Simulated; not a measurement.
# Band structure of 1T-PbI₂ monolayer

1T-PbI₂ monolayer, a = 4.439 Å in the plane. These bands were computed with PBEsol (a plane-wave cutoff of 420 eV and 12 × 12 × 1 k-points). Zero is the top of the valence band.

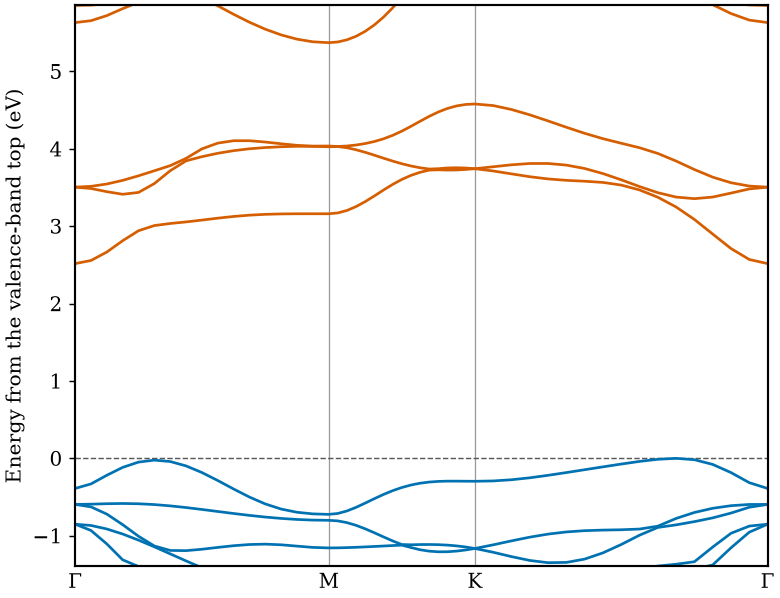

Along this path the valence-band top lies between Γ and K (about 31 % of the way from Γ) and the conduction-band bottom at Γ. The gap between them is 2.52 eV and indirect; the smallest vertical gap is 2.88 eV, between Γ and K (about 6 % of the way from Γ). Gaps from PBEsol tend to fall short of measured ones, often by a third or more. Spin–orbit coupling is left out.

Measured cost: 16 s on 4 threads of Arm Neoverse V1, shared host (SCF, bands and DOS, PBEsol-D3(BJ), PbI2, 3 atoms, k-mesh 12×12×1, cutoff 420 eV).
